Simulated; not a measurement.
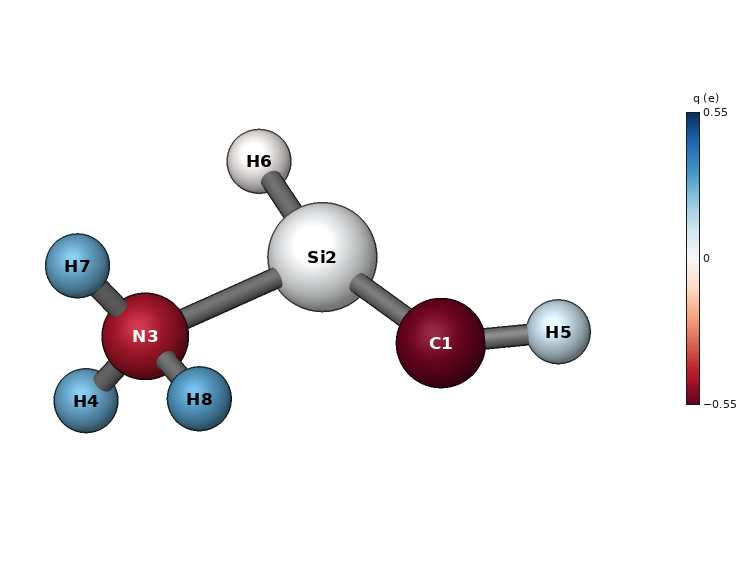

Atoms are coloured by their Mulliken charges. The geometry was computed by an optimisation with PBE0-D4/def2-TZVP. No frequency run is at hand to confirm it as a minimum. Properties computed with RKS PBE0-D4/def2-TZVP.

Which atom carries the highest charge (most positive or least negative)?

H8 (0.30 e).

And the lowest?

C1 (−0.53 e).

Give the Mulliken charges atom by atom.

```tsv
atom	value (e)
C1	−0.53
Si2	0.01
N3	−0.45
H4	0.28
H5	0.12
H6	−0.01
H7	0.28
H8	0.30
```

Mulliken values depend strongly on the basis set and can even reverse the polarity of a bond.

The PBE0-D4/def2-TZVP run behind this (8 atoms in its input) needed 37 s on 2 threads of Intel Xeon at 2.5 GHz. The host was shared with other jobs. The program was a development build.
